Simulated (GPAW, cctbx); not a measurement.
## PIr: deformation density and structure factors from DFT

Aim: compute the bonding part of the density of PIr, find which reflections carry it, and see how it biases an ordinary refinement.

The cell comes from substitution in a known structure type and wasn't matched to any measured phase. All numbers below are calculated.

## Step 1: Find the equilibrium geometry

The density hangs on the geometry, so cell and atoms are relaxed first, with the symmetry held. The cutoff is set higher than for the density because stress converges slowly with plane waves.

Settings: GPAW 26.7.0, PBE, 570 eV, 7×7×5 k-points (along the axes of the calculation cell), Fermi–Dirac width 0.1 eV, BFGS to 0.03 eV/Å.

```text
cell
1.0
     1.642000000   -2.129000000    0.000000000
     1.642000000    2.129000000    0.000000000
     0.000000000    0.000000000    4.239000000
Ir P
1 1
Direct
0.000000000 0.000000000 0.000000000
0.500000000 0.500000000 0.500000000
```

```console
$ OMP_NUM_THREADS=1 mpirun -n 4 gpaw python run.py > gpaw.log
```

```text
BFGS:    0      -13.479642        2.020937
BFGS:    1      -13.561015        1.946204
BFGS:    2      -13.887234        0.975538
BFGS:    3      -13.951145        1.697302
...
BFGS:   17      -14.450369        0.080248
BFGS:   18      -14.450618        0.039878
BFGS:   19      -14.450655        0.009825
cell  3.0206 3.0206 3.0022  90.00 90.00 89.97
volume 27.392 A^3, largest force 0.000 eV/A, largest stress 0.11 GPa
```

The cell moved far, while the k-mesh and basis were chosen for the start, so the final shape may be somewhat biased.

After 19 steps the volume has changed by -7.6 % and the energy by -0.971 eV; the largest stress left is 0.11 GPa. It took 43 s on 4 cores of AMD EPYC 9R14 (Zen 4) (shared host), peak memory 0.84 GiB.

Relaxed structure: Cmmm (no. 65), a = 4.2705 Å, b = 4.2730 Å, c = 3.0022 Å, α = 90.00°, β = 90.00°, γ = 90.00°.

```
atom  mult.    x  y    z
 Ir1      2    0  0    0
  P1      2  1/2  0  1/2
```

## Step 2: The all-electron density

X-rays see the whole electron density, so the PAW density is rebuilt with its core regions. Subtracting spherical free atoms from the same code cancels the cores and leaves the deformation density Δρ, the part due to bonding.

Settings: PBE, 450 eV, 8×8×8 k-points, Fermi–Dirac width 0.1 eV; primitive cell of 2 atoms.

```console
$ OMP_NUM_THREADS=1 mpirun -n 4 gpaw python run.py > gpaw.log
```

```text
|iter:   1|       0s |  -14.272851 | +0.45 |       |
|iter:   2|       1s |  -14.308638 | -1.33 | -1.57 |
|iter:   3|       1s |  -14.333752 | -2.68 | -1.60 |
...
|iter:   7|       2s |  -14.349516c| -5.78 | -3.34 |
|iter:   8|       2s |  -14.349540c| -6.60 | -3.81 |
|iter:   9|       2s |  -14.349539c| -8.03c| -5.02c|
```

```text
grid (30, 30, 30)  electrons 92.000  moved by bonding 0.236 e
deformation density beyond 0.5 A of the nuclei: max 0.123, min -0.065 e/A^3
atom        x       y       z   Voronoi charge  moment
Ir1    0.0000  0.0000  0.0000     -0.032       0.00
P 2    0.5000  0.5000  0.5000      0.032       0.00
mean inner potential of superposed free atoms 29.745 V
total magnetic moment 0.000 muB
```

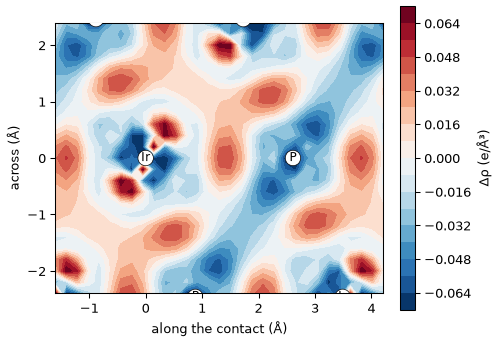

Deformation density in a plane through the shortest contact of the Ir atom at the origin; red gains electrons, blue loses them.

Ir gains most (-0.03 e) and P loses most (+0.03 e), as electronegativity suggests. Such charges fall far short of formal ones, since overlapping free atoms already put density on their neighbours. Along the shortest contact from the Ir atom at the map's origin, Ir–P at 2.61 Å, Δρ is +0.04 e/Å³ at the midpoint: little piles up between the atoms. At the midpoints of other shortest contacts it is +0.01 (Ir–Ir, 3.00 Å) and -0.03 (P–P, 3.00 Å) e/Å³. Point values carry grid noise of about 0.01 e/Å³. The run needed 9 iterations, 5.6 s.

## Step 3: Structure factors

The Fourier components of Δρ, added to those of the free atoms, give the static X-ray structure factors; the Mott–Bethe relation turns them into the Fourier components V of the potential that fast electrons feel.

```text
static structure factors of the conventional cell: F in electrons, V (Mott-Bethe) in volts
   h  k  l      d  |F| table  |F| free   |F| DFT   change   |V| free  |V| DFT  change %
   1  1  0  3.0206   113.394   113.270   113.392    0.122     8.191    8.098     -1.1
   0  0  1  3.0022   113.290   113.163   113.288    0.125     8.172    8.078     -1.1
   0  2  0  2.1365   144.399   144.274   144.144   -0.130    15.172   15.221      0.3
   2  0  0  2.1353   144.373   144.248   144.117   -0.131    15.164   15.214      0.3
   1  1  1  2.1293   144.251   144.125   144.001   -0.124    15.127   15.174      0.3
   0  2  1  1.7407    99.804    99.655    99.604   -0.051     6.172    6.185      0.2
   2  0  1  1.7400    99.791    99.642    99.592   -0.050     6.170    6.183      0.2
   2  2  0  1.5103   127.757   127.647   127.421   -0.226    10.754   10.798      0.4
   0  0  2  1.5011   127.442   127.332   127.125   -0.208    10.683   10.722      0.4
   1  3  0  1.3512    90.582    90.518    90.589    0.071     5.114    5.103     -0.2
   3  1  0  1.3505    90.564    90.500    90.572    0.072     5.112    5.101     -0.2
   2  2  1  1.3492    90.525    90.461    90.541    0.081     5.108    5.096     -0.2
   1  1  2  1.3443    90.380    90.317    90.401    0.084     5.092    5.080     -0.2
   1  3  1  1.2321   116.850   116.749   116.774    0.025     8.542    8.539     -0.0
```

The largest X-ray change is -0.23 e on 220, 0.2 % of |F|. For electrons V goes as (Z − F)/g², so a change of F counts against Z − F, which is small at low angle and wherever the atoms' terms cancel: |V| of 110 moves by -1.1 % (8.19 to 8.10 V) against +0.1 % in |F|. The last three rows still change by up to 0.08 e; the table stops while the angles are still low. The tabulated Hartree–Fock atoms differ from the free DFT atoms by up to 0.15 e, so the choice of reference atom matters too.

## Step 4: Convergence

Cutoff and k-mesh: one is changed at a time, to find what the result needs.

```
         run  ΔF 220 (e)  ΔF 002 (e)  ΔF 200 (e)  q(Ir) (e)  moved (e)   time
450 eV 8×8×8      -0.226      -0.208      -0.131     -0.032      0.236  5.6 s
250 eV 8×8×8      -0.218      -0.199      -0.145     -0.032      0.249    5 s
350 eV 8×8×8      -0.225      -0.207      -0.132     -0.031      0.232  5.3 s
750 eV 8×8×8      -0.227      -0.208      -0.131     -0.031      0.235  8.1 s
450 eV 3×3×3      -0.207      -0.192      -0.149     -0.039      0.289  3.8 s
450 eV 4×4×4      -0.265      -0.237      -0.135     -0.001      0.226  4.1 s
```

Within 0.01 e of the base on all three: 350 eV 8×8×8 and 750 eV 8×8×8. The largest error, 0.039 e, comes with 450 eV 4×4×4. The moved charge is off by up to 22 % among these runs. Times are from shared hosts.

## Step 5: Refining ordinary atoms against data with bonding

Routine crystallography fits spherical atoms. To see the bias, intensities are simulated from tabulated atoms plus the DFT change ΔF, so that bonding alone can misfit (924 reflections of the full sphere, merged to the counts below, to 0.5 Å, 1.5 % proportional noise plus counting noise, assumed isotropic U as listed, Δρ smeared by the mean U) and refined with cctbx over different ranges.

```
                    range  data      R1  GooF  U Ir1 (true 0.0024)  U P1 (true 0.0042)  largest shift (Å)  Δρ max, min (e/Å³)
                 all data   154  0.0031  0.89               0.0024              0.0042             0.0000         0.59, -0.47
 low resolution, d > 0.84    36  0.0036  1.07               0.0024              0.0042             0.0000         0.29, -0.28
     high order, d < 0.75   106  0.0030  0.84               0.0024              0.0042             0.0000         0.34, -0.38
occupancies free, d > 0.7    63  0.0033  0.98               0.0024              0.0037             0.0000         0.37, -0.34
```

With all data GooF is 0.89, so at this noise the bonding hardly shows; the top residual peak lies 1.54 Å from P and 1.54 Å from P, between them. No U is off by more than 3 s.u. at low resolution. Symmetry fixes every coordinate, so the shifts are zero by construction. With Ir1 held at 1 and the scale free, the other occupancies refine to P1 0.989(0.007), within three s.u. of full.

## Step 6: Answer

Bonding moves 0.24 e in the primitive cell of PIr and changes the structure factors of the conventional cell in the table above by at most 0.23 e (220, 0.2 %). The shortest bond, Ir–P, has Δρ = +0.04 e/Å³ at its midpoint. Within 0.01 e of the base on all three: 350 eV 8×8×8 and 750 eV 8×8×8. The largest error, 0.039 e, comes with 450 eV 4×4×4. The moved charge is off by up to 22 % among these runs. With all data GooF is 0.89, so at this noise the bonding hardly shows. Limits: static density, frozen cores, no spin–orbit coupling.

[Outputs are excerpts: Python notices, other lines and further rows are left out; steps that failed or that the build refused (PBEsol, TPSS) are not shown.]

[Logs are printed without paths, hosts, clocks, repeated set-up lines and the standing remarks that a program may print on its own settings, such as how far it seeks lower states.]
